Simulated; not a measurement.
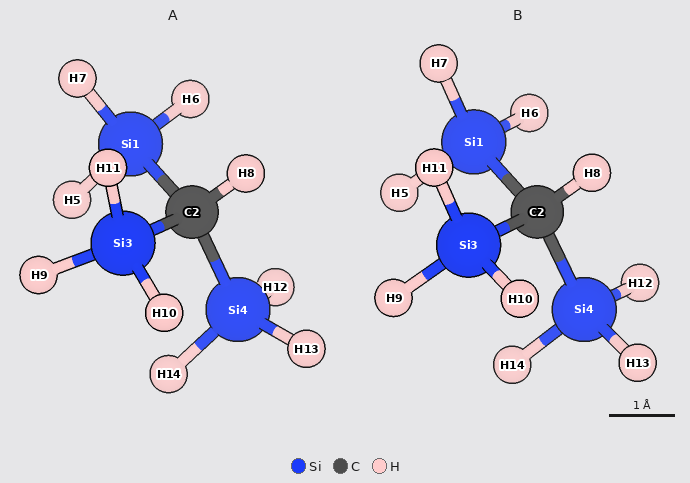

Two geometries of CH10Si3, drawn at one scale. One is the start of a relaxation, the other its converged end. The picture is a ball-and-stick view, seen from a free direction.

Method: RKS PBE0-D4/def2-TZVP. Settings: force threshold 0.005 eV/Å; at most 150 steps.

Q: Which one is relaxed?

A: Structure A is the relaxed one. The start comes from PBE-D4/def2-SVP. The largest moves after the best rigid fit, 0.39 Å, are those of H5 and H9. By element the largest moves are H 0.39 Å, Si 0.04 Å. C stays in place. Among the contacts that change: C2–Si3 1.900 → 1.874 Å, Si1–H5 1.506 → 1.487 Å, C2–H8 1.115 → 1.097 Å. The energy falls by 1.29 kcal/mol in 17 accepted moves (21 points after the start). Largest force component: 0.4 eV/Å at the start, 0.0007 eV/Å at the end. The line search rejected the trial steps at points 7, 9, 15, 16 of the run, counted from 0. The forces were under the threshold at step 5 (counted from 0), but the run went on from there. The run took 77 s on 4 threads of Arm Neoverse V1 (shared host).
